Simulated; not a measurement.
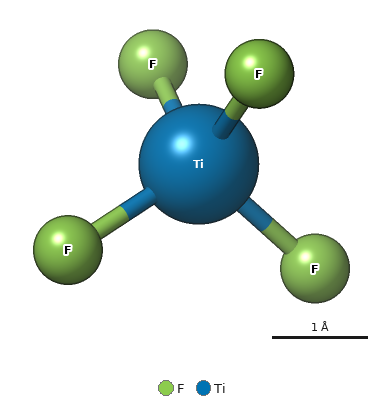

*The input geometry (ball-and-stick view, seen at a tilt). Sticks mark near contacts.*

Bond lengths as drawn: F–Ti 1.74 Å.

Single-point calculation of TiF$_{4}$ (charge −1)

System: TiF$_{4}$, charge −1, multiplicity 2.
Method: RPA (PBE)/3-21G, UKS.

The run did not end well. The geometry is that of the parent species in another charge or spin state. The geometry comes from this level: PBE0-D4/def2-TZVP.

The input:
```yaml
crystal:
  periodic: [false, false, false]
  atoms:
    - {symbol: F, position_ang: [0.175050, -0.756690, 1.556510]}
    - {symbol: Ti, position_ang: [-0.000010, 0.000040, 0.000020]}
    - {symbol: F, position_ang: [-1.250130, 1.207040, 0.079520]}
    - {symbol: F, position_ang: [-0.427660, -1.200750, -1.183680]}
    - {symbol: F, position_ang: [1.502740, 0.750380, -0.452370]}
basis:
  gaussian:
    orbitals: 3-21G.json
total_charge: -1
magnetization:
  spin_polarized: true
  initial_magnetization: 1
hamiltonian:
  xc: {name: PBE}
correlation:
  method: rpa
  frozen_orbitals: {F: 1, Ti: 5}
```

Hardware: 1 thread of Arm Neoverse V2, 24 GiB of memory available, shared host.

Command:
```bash
dft run molecule.yaml --threads 1 --pin off --max-ram 3480MiB --events-out events.jsonl --progress --plain --runs-dir runs
```

Output:
```
Functional definition: PBE
  name "PBE"
  parameter kappa = 0.804
  parameter beta = 0.06672455060314922
  exchange = pbe_x(kappa = kappa, mu = beta*pi^2/3)
  correlation = pbe_c(beta = beta)
622 factors; integrals over basis functions are off by at most 3.2e-4 eV
mean field evaluation 1: about -33801.5041 eV, gradient 2.4e1 eV
mean field evaluation 2: about -33801.5022 eV, gradient 2.4e1 eV
mean field evaluation 4: about -33788.3686 eV, gradient 6.6e1 eV
mean field evaluation 8: about -33804.6551 eV, gradient 4.9e-1 eV
mean field evaluation 16: about -33804.7416 eV, gradient 4.9e-1 eV
mean field evaluation 32: about -33804.7838 eV, gradient 4.5e-3 eV
mean field evaluation 64: about -33804.7819 eV, gradient 3.7e-1 eV
mean field evaluation 96: about -33804.7837 eV, gradient 3.3e-2 eV
mean field evaluation 128: about -33804.7875 eV, gradient 1.5e-1 eV
mean field evaluation 160: about -33804.9424 eV, gradient 8.3e-1 eV
```

Outcome:

| quantity | value |
| --- | --- |
| outcome | stopped at the time limit |
| wall time | 2.4 min |
| peak memory | 0.14 GiB |

What went wrong:

The run was cut off by its time limit, so the output is incomplete.
